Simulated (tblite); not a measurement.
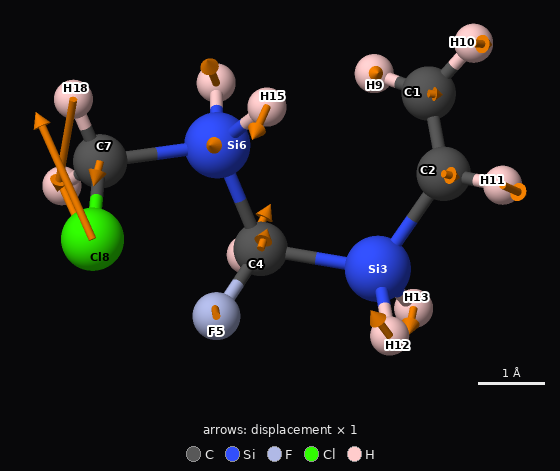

A relaxation of C₄H₁₀ClFSi₂. The starting structure is drawn; orange arrows show the displacements, at their true length. The two geometries are superimposed by the best rigid fit.

Style: ball-and-stick. Shown face on.

Level of theory: GFN2-xTB geometry optimisation, gas phase in tblite 0.8.0. 

What did the optimiser do to the structure, and how much energy did it gain?

Answer. The largest move after the best rigid fit is that of the Cl atom, 2.16 Å. By element the largest moves are Cl 2.16 Å, H 1.89 Å, F 1.03 Å, C 0.41 Å, Si 0.33 Å. Some distances before and after: C–Si 1.829 → 1.924 Å, C–Si 1.817 → 1.881 Å, C–Si 1.874 → 1.907 Å, C–H 1.119 → 1.088 Å. Bond angles that change, for instance: C–Si–C 116.0° → 110.2°, H–Si–H 104.6° → 110.3°, F–C–H 108.5° → 104.1°. Among other motions, groups turn about C–Si by about 120°, C–Si by about 45°, C–Si by about 35°. Over 159 geometry steps the energy falls by 57.4 kJ/mol. The run took 2.5 s on 1 thread of Arm Neoverse N1, on a shared host.
